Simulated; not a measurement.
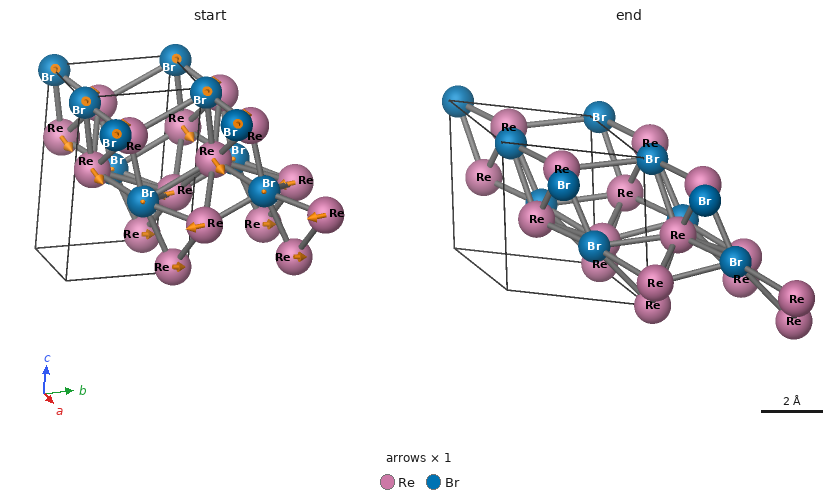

The structure of a crystal of Re₂Br (built on the fluorite_225 type) (coarse preliminary run) before (left) and after (right) a relaxation, at one scale. The orange arrows give the displacements (the part carried along by the change of the cell is left out), at their true length.

A ball-and-stick model of the cell of the calculation, reduced to other axes, repeated 2 × 2 × 1 with one cell outlined, seen slightly off an axis. Lengths and directions refer to the drawn axes.

Computed with DFT PBE, scalar-relativistic, plane waves, PAW.

Input file:
```yaml
crystal:
  lattice:
    - [-0.058171863, -2.9031350877, -3.0047665158]
    - [-2.9940977544, -0.0265190854, -3.0364192934]
    - [2.8632567909, 2.8672524571, -5.9154785379]
  atoms:
    - { symbol: Re, position: [0.5079883514, 0.639136997, 0.1513759995] }
    - { symbol: Re, position: [0.1793888344, 0.0833139639, 0.6162106843] }
    - { symbol: Re, position: [0.8572143521, 0.8570817139, 0.4088813839] }
    - { symbol: Re, position: [0.463575886, 0.3662344931, 0.8414107659] }
    - { symbol: Br, position: [0.5018736445, 0.554533315, 0.5098040731] }
    - { symbol: Br, position: [0.9899589316, -0.0003004829, -0.0276829067] }
basis:
  ecutwfc: 420
kpoints:
  mp_grid: { grid: [6, 6, 6] }
hamiltonian:
  xc: pbe
scf:
  occupations: { method: gaussian, width: 0.1 }
output:
  forces: true
  stress: true
  eigenvalues: true
relax:
  adjacent_minimum: "off"
  f_tol: 0.015
  max_steps: 120
  cell: { stress_tol: 0.15 }
```

Launched with:
```bash
dft run input.yaml --threads 1 --pin off --max-ram 2560MiB --backend cpu --events-out ev --progress --plain --runs-dir out
```

**What changed between the two?**

The run was cut off at its time limit before the relaxation converged, so the last structure is only a point on the way. The energy falls by 1014 meV per atom in 7 geometry steps. The largest force component goes from 5.7 to 1.2 eV/Å. Pressure: 22.74 GPa at the start and 3.05 GPa at the end. The largest move relative to the cell is that of Re2, 0.80 Å along [3 0 −1]. Largest moves by element: Re 0.80 Å, Br 0.45 Å. Cell: a 4.110 → 4.964 Å (+20.8 %), b 4.179 → 4.980 Å (+19.2 %), c 7.093 → 6.145 Å (−13.4 %), α 74.0° → 84.7°, β 73.8° → 71.9°, γ 61.9° → 49.1°. Volume +6.0 %. Among the contacts that change: Re3–Re4 4.659 → 2.953 Å, Re2–Re4 2.780 → 4.155 Å, Re1–Re2 3.793 → 2.558 Å, Re2–Re3 2.560 → 3.583 Å. New near contacts form: Re1–Re2 (3.79 → 2.56 Å), Re1–Re4 (3.17 → 2.54 Å). Near contacts open: Re2–Re3 (2.56 → 3.58 Å), Re2–Re4 (2.78 → 4.16 Å). Among the angles between lasting bonds that change: Br5–Re1–Br6 100.8° → 67.2°, Br5–Re4–Br6 106.9° → 73.6°, Re3–Re1–Br6 134.2° → 163.8°. The space group stays P1 (No. 1). The run took 11 min on 1 thread of AMD EPYC 7R43 64-Core Processor (Zen 3), on a shared host, peak memory 0.65 GiB.
